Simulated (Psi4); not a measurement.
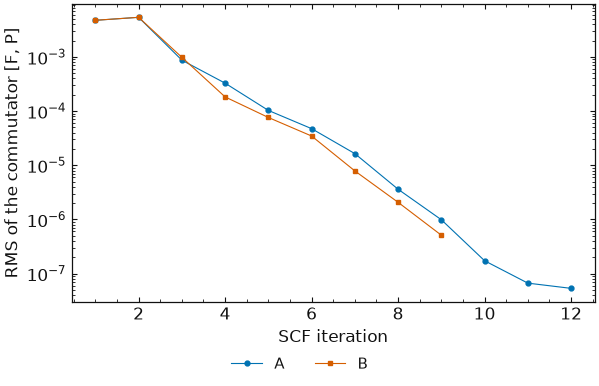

Two SCF runs that differ in one setting.
- system: CClF2 (SMILES F[C](F)Cl), multiplicity 2
- method: UKS r2SCANH, cc-pVDZ in Psi4 1.11

A: damping_percentage set to 10
B: usual settings

**How did each SCF end?**

Run B converged in 9 iterations. Run A converged in 12 iterations. Damping keeps part of the old density at each step, which slows an SCF that didn't need it. Both end at the same energy within 1 meV.

Of two timed runs behind this (inputs of 4 atoms), the shorter took 11 s of wall time and the longer 14 s, on one thread of Intel Xeon Platinum 8375C (Ice Lake). The hosts were shared with other jobs, which can slow a run.
